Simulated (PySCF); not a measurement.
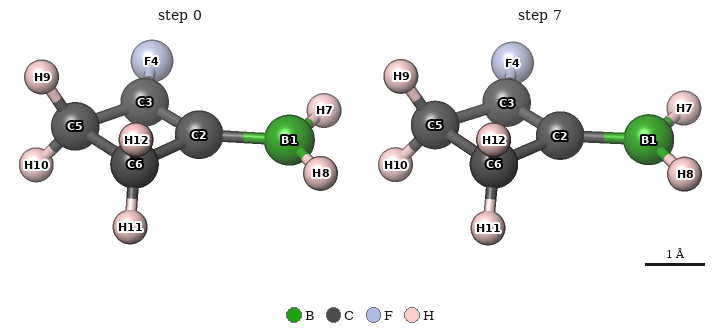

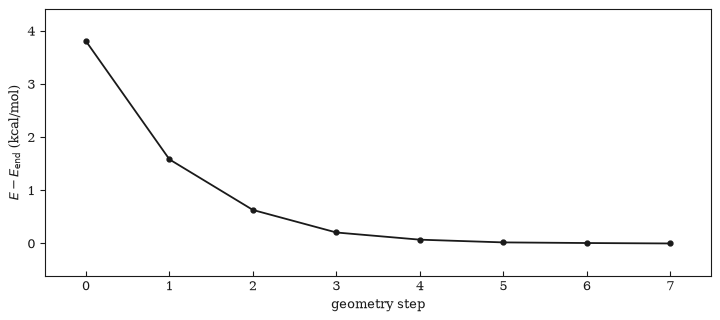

First and last geometry of a relaxation of C$_{4}$H$_{6}$BF, with the history of the run. Style: ball-and-stick. Shown from a free direction.

The start comes from GFN2-xTB. Its atoms were then displaced at random by about 0.01 Å.

These are results of PySCF, PBE0-D3(BJ)/def2-SVP geometry optimisation, gas phase, not measurements. 

**What do the curves and the structures tell?**

It converged. H8 moves most after the best rigid fit: 0.070 Å. By element the largest moves are H 0.070 Å, F 0.053 Å, C 0.038 Å, B 0.033 Å. Some distances before and after: B1–H8 1.142 → 1.210 Å, C3–F4 1.345 → 1.307 Å, B1–C2 1.552 → 1.522 Å, B1–H7 1.181 → 1.209 Å. Bond angles that change, for instance: B1–C2–C6 134.2° → 137.5°, B1–C2–C3 136.3° → 133.3°, F4–C3–C5 131.4° → 128.6°. Over 7 geometry steps the energy falls by 3.81 kcal/mol. Cost: 32 s on 1 thread of Arm Neoverse V2, with other jobs on the host.

```
step  E − E(0), kcal/mol
   0                0.00
   1               -2.23
   2               -3.18
   3               -3.60
   4               -3.74
   5               -3.79
   6               -3.80
   7               -3.81
```
